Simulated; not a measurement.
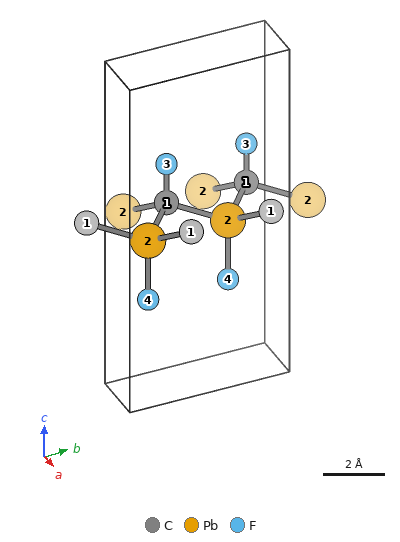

Fig. 1: The structure as given in the input (ball-and-stick view of the 1 × 2 repeat of the cell, with the vacuum cut short, seen slightly off an axis; neighbours outside the cell are drawn fainter; atoms are numbered from 1 in the order of the input).

Geometry relaxation of PbCF2 (part 1 of 3)

PbCF2 (slab, 4 atoms in the cell), computed with DFT PBE+D3(BJ), scalar-relativistic, plane waves, PAW, no spin polarisation.

It belongs to a series of runs on one base structure; here: sheet relaxed with its cell in the plane. Figures and captions count atoms from 1; the log counts them from 0 in places.

**Log**
```
Engine: dft, aarch64-unknown-linux-gnu
Pseudopotentials: kind: paw
Pseudopotential: C, paw, valence charge 4, recommended cutoff 420 eV (normal), C.paw
Pseudopotential: Pb, paw, valence charge 14, recommended cutoff 420 eV (normal), Pb.paw
Pseudopotential: F, paw, valence charge 7, recommended cutoff 420 eV (normal), F.paw
Functional definition: PBE
  parameter kappa = 0.804
  parameter beta = 0.06672455060314922
  exchange = pbe_x(kappa = kappa, mu = beta*pi^2/3)
  correlation = pbe_c(beta = beta)
Crystal: 4 atoms, lattice volume = 251.537 Å³
Basis set: ecut = 600 eV, 8411 PW (Γ), exchange–correlation on 60×60×360 points (8 copies of the dense FFT grid, shifted against one another)
Bands: 20, of which v1, the nominal top of the filled ones, is band 16 counted from 1 (15 counted from 0)
Symmetry: 6 space group operations
Space group: P3m1 (ITA 156), of the structure as read, at distance tolerance 6.3e-5 Å
k-points: 19 of 144 (time reversal used)
Non-local potential: C, projectors of the file, l = 0: 2, l = 1: 2, l = 2: 1
Non-local potential: Pb, projectors of the file, l = 0: 2, l = 1: 2, l = 2: 2, l = 3: 2
Non-local potential: F, projectors of the file, l = 0: 2, l = 1: 2, l = 2: 1
PAW form: soft (Blöchl's): semilocal exchange-correlation on the pseudo side does not see the compensation charge
PAW one-centre angular grid: C, 110 points (default); XC on 64 Gauss nodes
PAW one-centre angular grid: Pb, 590 points (default); XC on 64 Gauss nodes
PAW one-centre angular grid: F, 110 points (default); XC on 64 Gauss nodes
Initial density: superposition of atomic densities (neutral atoms: chi_scale 0, normalization atom), corrected by the library's trained network
Initial wavefunctions: pseudopotential atomic-orbital guess
Functional: x = pbe(κ = 0.804, μ = 0.2195149727645171), c = pbe(β = 0.06672455060314922)
SCF iter   1: F=—  HF=-13770.128838 eV  |F-HF|=—  |Δ(HF+E_count)|=         —  Δρ=6.82e-3  dr2=3.48e-1  ethr=1.77e-3  p=0.337 e·Å  D=2.43e-1 V/Å  ΔV_dip=-5.36 eV  dr2_dipole=7.20e-2  V_vac-E_F(+/−)=3.53/8.89 eV  ⟨swp⟩=10.0  Hψ=2607  notcnv=0
efield: sawtooth ramp at fractional position 0.9800 (placed from the atoms, in the widest stretch of the axis that holds none; the zero of the levels goes with the place), width 0.0400; the density the first Hamiltonian is built on has a dipole p = 0.337 e·Å; the dipole correction subtracts the counter field D = 2.43e-1 V/Å, which shifts the + side's vacuum level by -5.36 eV against the − side's; the planar-averaged density in the ramp window peaks in size at 2.4e-6 e/Å³
preconditioner: auto → none  [insulator: Δε(μ)=0.556 eV  Ē_g=14.618 eV  σ=0.050 eV  W_gap=1.00  n_scr=12 (ndim 8)  ℏωp=12.8 eV  f_vac=0.724  D(μ)=0.00/eV (n_scr^D=0)  ε∞_Penn≈1.8]
SCF iter   2: F=—  HF=-13770.314261 eV  |F-HF|=—  |Δ(HF+E_count)|=   1.85e-1  Δρ=1.69e-2  dr2=1.40e0  ethr=1.09e-3  p=0.113 e·Å  D=8.16e-2 V/Å  ΔV_dip=-1.80 eV  dr2_dipole=2.09e-1  V_vac-E_F(+/−)=5.03/6.83 eV  ⟨swp⟩=4.8  Hψ=1047  notcnv=0  recentre
preconditioner: auto → LDOS  [insulator: Δε(μ)=0.399 eV  Ē_g=15.247 eV  σ=0.050 eV  W_gap=0.50  n_scr=12 (ndim 8)  ℏωp=12.8 eV  f_vac=0.725  D(μ)=0.31/eV (n_scr^D=2)  ε∞_Penn≈1.7  β→1.0]
SCF iter   3: F=—  HF=-13770.059519 eV  |F-HF|=—  |Δ(HF+E_count)|=   2.55e-1  Δρ=1.94e-3  dr2=1.60e-2  ethr=1.09e-3  p=0.256 e·Å  D=1.84e-1 V/Å  ΔV_dip=-4.07 eV  dr2_dipole=2.98e-3  V_vac-E_F(+/−)=4.26/8.32 eV  ⟨swp⟩=4.1  Hψ=974  notcnv=0
SCF iter   4: F=—  HF=-13770.057171 eV  |F-HF|=—  |Δ(HF+E_count)|=   2.35e-3  Δρ=4.70e-4  dr2=3.48e-4  ethr=5.02e-5  p=0.236 e·Å  D=1.70e-1 V/Å  ΔV_dip=-3.76 eV  dr2_dipole=8.43e-6  V_vac-E_F(+/−)=4.49/8.24 eV  ⟨swp⟩=3.0  Hψ=771  notcnv=0
SCF iter   5: F=—  HF=-13770.057379 eV  |F-HF|=—  |Δ(HF+E_count)|=   2.08e-4  Δρ=1.35e-4  dr2=4.47e-5  ethr=1.09e-6  p=0.233 e·Å  D=1.68e-1 V/Å  ΔV_dip=-3.70 eV  dr2_dipole=2.07e-7  V_vac-E_F(+/−)=4.53/8.23 eV  ⟨swp⟩=2.5  Hψ=764  notcnv=0
SCF iter   6: F=—  HF=-13770.057456 eV  |F-HF|=—  |Δ(HF+E_count)|=   7.71e-5  Δρ=7.33e-5  dr2=1.28e-5  ethr=1.40e-7  p=0.233 e·Å  D=1.67e-1 V/Å  ΔV_dip=-3.70 eV  dr2_dipole=3.14e-7  V_vac-E_F(+/−)=4.53/8.23 eV  ⟨swp⟩=2.2  Hψ=739  notcnv=0
SCF iter   7: F=—  HF=-13770.057460 eV  |F-HF|=—  |Δ(HF+E_count)|=   3.57e-6  Δρ=1.59e-5  dr2=4.25e-7  ethr=4.01e-8  p=0.233 e·Å  D=1.67e-1 V/Å  ΔV_dip=-3.70 eV  dr2_dipole=5.04e-10  V_vac-E_F(+/−)=4.53/8.23 eV  ⟨swp⟩=2.6  Hψ=673  notcnv=0
iter 8 did not close the SCF: its close was put off until two iterations running show no level that it waits for move by more than its bar (scf_convergence_deferred on its scf_iter line)
SCF iter   8: F=-13770.057460 eV  HF=-13770.057460 eV  |F-HF|=9.83e-8  |Δ(HF+E_count)|=   4.05e-7  Δρ=5.29e-6  dr2=3.03e-8  ethr=3.13e-10  p=0.233 e·Å  D=1.67e-1 V/Å  ΔV_dip=-3.70 eV  dr2_dipole=2.48e-12  V_vac-E_F(+/−)=4.53/8.23 eV  ⟨swp⟩=12.3  Hψ=2321  notcnv=0
iter 9 did not close the SCF: its close was put off until two iterations running show no level that it waits for move by more than its bar (scf_convergence_deferred on its scf_iter line)
SCF iter   9: F=-13770.057460 eV  HF=-13770.057460 eV  |F-HF|=1.74e-8  |Δ(HF+E_count)|=   9.04e-8  Δρ=1.62e-6  dr2=3.57e-9  ethr=9.48e-11  p=0.233 e·Å  D=1.67e-1 V/Å  ΔV_dip=-3.70 eV  dr2_dipole=6.94e-12  V_vac-E_F(+/−)=4.53/8.23 eV  ⟨swp⟩=4.2  Hψ=1577  notcnv=0
SCF iter  10: F=-13770.057460 eV  HF=-13770.057460 eV  |F-HF|=1.39e-9  |Δ(HF+E_count)|=   1.75e-8  Δρ=3.02e-7  dr2=1.16e-10  ethr=1.12e-11  p=0.233 e·Å  D=1.67e-1 V/Å  ΔV_dip=-3.70 eV  dr2_dipole=1.49e-13  V_vac-E_F(+/−)=4.53/8.23 eV  ⟨swp⟩=2.7  Hψ=1389  notcnv=0
SCF 1 converged in 10 iterations: F = -13770.057460 eV  dr2 = 1.16e-10
  greatest PAW one-centre occupation: 0.980 electrons in one spin orbital (limit 2), on the Pb atom at site 1 (counted from 0), in its partial waves of l = 2
relax step   1: F+E_penalty+E_count = -13770.05746012 eV  Δ(F+E_penalty+E_count) = +0.000e0 eV  max|allowed force component| = 2.540e0 eV/Å  Δτ_max = 0.0000 Å  P = +2.814 GPa  Ω = 251.537 Å³  fix = [c, alpha, beta]  reactions: c +2.212 GPa  (10 SCF iters, dr2 threshold 1.00e-7 eV, accepted)
Crystal: 4 atoms, lattice volume = 276.642 Å³
Basis set: ecut = 600 eV, 9287 PW (Γ), exchange–correlation on 60×60×360 points (8 copies of the dense FFT grid, shifted against one another)
Initial density: handed on by an earlier stage of this run
Initial wavefunctions: those handed on with the density
iter 1 solved again at ethr=5.43e-4 eV; its pass at ethr=3.10e-3 eV (dr2=1.74e-1 eV) is discarded
SCF iter   1: F=—  HF=-13770.463388 eV  |F-HF|=—  |Δ(HF+E_count)|=         —  Δρ=7.64e-3  dr2=1.78e-1  ethr=5.43e-4  p=0.256 e·Å  D=1.67e-1 V/Å  ΔV_dip=-3.70 eV  dr2_dipole=4.19e-5  V_vac-E_F(+/−)=4.49/8.19 eV  ⟨swp⟩=1.2  Hψ=3237  notcnv=0
efield: sawtooth ramp at fractional position 0.9800 (handed on by an earlier solve), width 0.0400; the density the first Hamiltonian is built on has a dipole p = 0.256 e·Å; the dipole correction subtracts the counter field D = 1.67e-1 V/Å, which shifts the + side's vacuum level by -3.70 eV against the − side's; the planar-averaged density in the ramp window peaks in size at 7.4e-8 e/Å³
preconditioner: auto → LDOS  [insulator: Δε(μ)=0.673 eV  Ē_g=14.516 eV  σ=0.050 eV  W_gap=0.50  n_scr=12 (ndim 8)  ℏωp=12.2 eV  f_vac=0.738  D(μ)=0.32/eV (n_scr^D=2)  ε∞_Penn≈1.7  β→1.0]
SCF iter   2: F=—  HF=-13770.452696 eV  |F-HF|=—  |Δ(HF+E_count)|=   1.07e-2  Δρ=6.32e-3  dr2=1.54e-1  ethr=5.43e-4  p=0.243 e·Å  D=1.59e-1 V/Å  ΔV_dip=-3.52 eV  dr2_dipole=5.96e-3  V_vac-E_F(+/−)=5.28/8.80 eV  ⟨swp⟩=4.1  Hψ=744  notcnv=0
SCF iter   3: F=—  HF=-13770.420562 eV  |F-HF|=—  |Δ(HF+E_count)|=   3.21e-2  Δρ=1.86e-3  dr2=1.10e-2  ethr=4.81e-4  p=0.228 e·Å  D=1.49e-1 V/Å  ΔV_dip=-3.30 eV  dr2_dipole=1.12e-3  V_vac-E_F(+/−)=5.02/8.32 eV  ⟨swp⟩=3.5  Hψ=812  notcnv=0
SCF iter   4: F=—  HF=-13770.419023 eV  |F-HF|=—  |Δ(HF+E_count)|=   1.54e-3  Δρ=6.16e-4  dr2=8.41e-4  ethr=3.44e-5  p=0.238 e·Å  D=1.56e-1 V/Å  ΔV_dip=-3.44 eV  dr2_dipole=3.88e-5  V_vac-E_F(+/−)=5.00/8.44 eV  ⟨swp⟩=2.2  Hψ=583  notcnv=0
SCF iter   5: F=—  HF=-13770.418925 eV  |F-HF|=—  |Δ(HF+E_count)|=   9.79e-5  Δρ=1.41e-4  dr2=3.98e-5  ethr=2.63e-6  p=0.237 e·Å  D=1.55e-1 V/Å  ΔV_dip=-3.43 eV  dr2_dipole=1.22e-6  V_vac-E_F(+/−)=5.02/8.44 eV  ⟨swp⟩=2.1  Hψ=645  notcnv=0
SCF iter   6: F=—  HF=-13770.418999 eV  |F-HF|=—  |Δ(HF+E_count)|=   7.35e-5  Δρ=3.66e-5  dr2=1.50e-6  ethr=1.24e-7  p=0.236 e·Å  D=1.55e-1 V/Å  ΔV_dip=-3.42 eV  dr2_dipole=3.76e-10  V_vac-E_F(+/−)=5.02/8.44 eV  ⟨swp⟩=2.0  Hψ=620  notcnv=0
iter 7 did not close the SCF: its close was put off until two iterations running show no level that it waits for move by more than its bar (scf_convergence_deferred on its scf_iter line)
SCF iter   7: F=-13770.419003 eV  HF=-13770.419002 eV  |F-HF|=9.01e-7  |Δ(HF+E_count)|=   2.86e-6  Δρ=1.18e-5  dr2=1.21e-7  ethr=1.25e-9  p=0.236 e·Å  D=1.55e-1 V/Å  ΔV_dip=-3.42 eV  dr2_dipole=4.98e-9  V_vac-E_F(+/−)=5.02/8.44 eV  ⟨swp⟩=10.1  Hψ=2312  notcnv=0
iter 8 did not close the SCF: its close was put off until two iterations running show no level that it waits for move by more than its bar (scf_convergence_deferred on its scf_iter line)
SCF iter   8: F=-13770.419003 eV  HF=-13770.419003 eV  |F-HF|=7.88e-8  |Δ(HF+E_count)|=   8.60e-7  Δρ=2.25e-6  dr2=5.76e-9  ethr=3.78e-10  p=0.236 e·Å  D=1.55e-1 V/Å  ΔV_dip=-3.42 eV  dr2_dipole=1.66e-10  V_vac-E_F(+/−)=5.02/8.44 eV  ⟨swp⟩=4.9  Hψ=1582  notcnv=0
iter 9 did not close the SCF: its close was put off until two iterations running show no level that it waits for move by more than its bar (scf_convergence_deferred on its scf_iter line)
SCF iter   9: F=-13770.419003 eV  HF=-13770.419003 eV  |F-HF|=5.60e-9  |Δ(HF+E_count)|=   7.57e-8  Δρ=4.19e-7  dr2=1.62e-10  ethr=1.80e-11  p=0.236 e·Å  D=1.55e-1 V/Å  ΔV_dip=-3.42 eV  dr2_dipole=1.73e-12  V_vac-E_F(+/−)=5.02/8.44 eV  ⟨swp⟩=3.5  Hψ=1304  notcnv=0
iter 10 did not close the SCF: its close was put off until two iterations running show no level that it waits for move by more than its bar (scf_convergence_deferred on its scf_iter line)
SCF iter  10: F=-13770.419003 eV  HF=-13770.419003 eV  |F-HF|=4.15e-10  |Δ(HF+E_count)|=   5.24e-9  Δρ=8.13e-8  dr2=6.72e-12  ethr=1.00e-12  p=0.236 e·Å  D=1.55e-1 V/Å  ΔV_dip=-3.42 eV  dr2_dipole=1.16e-13  V_vac-E_F(+/−)=5.02/8.44 eV  ⟨swp⟩=1.1  Hψ=1018  notcnv=0
SCF iter  11: F=-13770.419003 eV  HF=-13770.419003 eV  |F-HF|=2.36e-11  |Δ(HF+E_count)|=  4.13e-10  Δρ=8.96e-9  dr2=1.14e-13  ethr=1.00e-12  p=0.236 e·Å  D=1.55e-1 V/Å  ΔV_dip=-3.42 eV  dr2_dipole=1.59e-16  V_vac-E_F(+/−)=5.02/8.44 eV  ⟨swp⟩=1.1  Hψ=846  notcnv=0
SCF 2 converged in 11 iterations: F = -13770.419003 eV  dr2 = 1.14e-13
relax step   2: F+E_penalty+E_count = -13770.41900271 eV  Δ(F+E_penalty+E_count) = -3.615e-1 eV  max|allowed force component| = 8.355e-1 eV/Å  Δτ_max = 0.0206 Å  P = +0.980 GPa  Ω = 276.642 Å³  energy of the carried Pulay correction = -1.005e-3 eV  fix = [c, alpha, beta]  reactions: c +0.767 GPa  (11 SCF iters, dr2 threshold 4.00e-7 eV, accepted)
Crystal: 4 atoms, lattice volume = 297.139 Å³
Basis set: ecut = 600 eV, 9851 PW (Γ), exchange–correlation on 60×60×360 points (8 copies of the dense FFT grid, shifted against one another)
iter 1 solved again at ethr=5.55e-4 eV; its pass at ethr=3.10e-3 eV (dr2=1.77e-1 eV) is discarded
```

The run behind this (4 atoms in its input) took 5 min of wall time on one thread of Arm Neoverse N1, with a peak memory of 0.62 GiB. Launch command: `dft run input.yaml --threads 1 --pin off --max-ram 2211MiB --backend cpu --events-out ev --progress --plain --runs-dir out`. The host was shared with other jobs. The program was a development build.
